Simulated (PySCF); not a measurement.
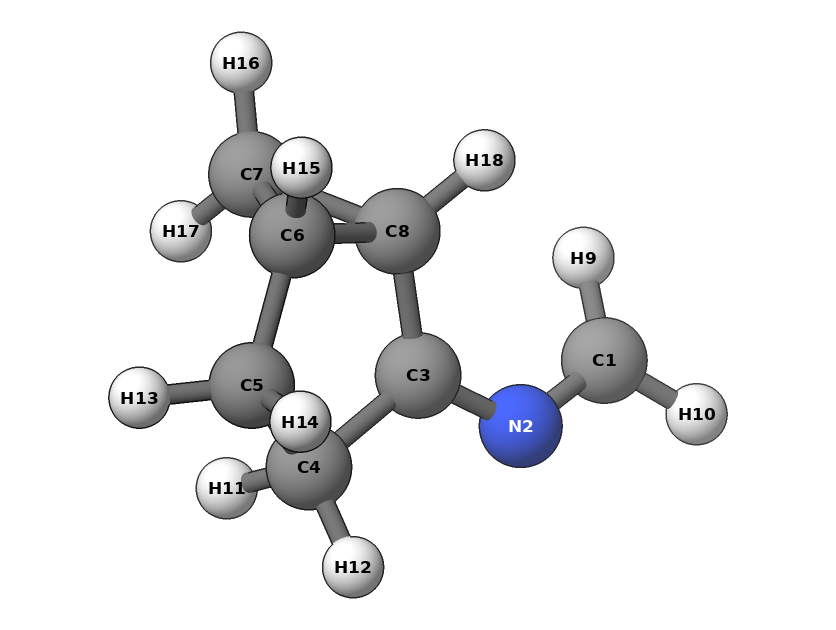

The species is neutral and a spin doublet. The computed structure is the end point of a GFN2-xTB optimisation. No frequency run is at hand to confirm it as a minimum. Level of theory: UKS B3LYP, pcH-1 on C H N, non-relativistic (PySCF 2.14.0). Fermi-contact and spin-dipolar terms alone, no spin-orbit part.

Which nucleus has the largest dipolar (anisotropic) hyperfine coupling?

Answer. 13C at C1: principal values −49.7, −47.5, 97.2 MHz.

List the isotropic and dipolar parts for the nuclei with the largest dipolar parts, one of each equivalent set.

| atom | isotope | a_iso (MHz) | dipolar part (MHz) |
| --- | --- | --- | --- |
| C1 | 13C | 62.2 | −49.7, −47.5, 97.2 |
| C3 | 13C | 55.2 | −44.9, −43.2, 88.1 |
| H10 | 1H | −39.0 | −23.5, −1.4, 24.9 |
| H9 | 1H | −36.4 | −20.9, −1.4, 22.2 |
| N2 | 14N | −0.3 | −14.8, 3.2, 11.7 |
| C7 | 13C | 33.7 | −5.3, −5.2, 10.5 |
| H11 | 1H | 62.1 | −3.2, −2.5, 5.7 |
| C6 | 13C | 10.7 | −3.0, −2.6, 5.6 |

Timing: the PySCF run behind this (18 atoms in its input) took 87 s on one thread of Arm Neoverse V2, with a peak memory of 0.96 GiB. The host was shared with other jobs.
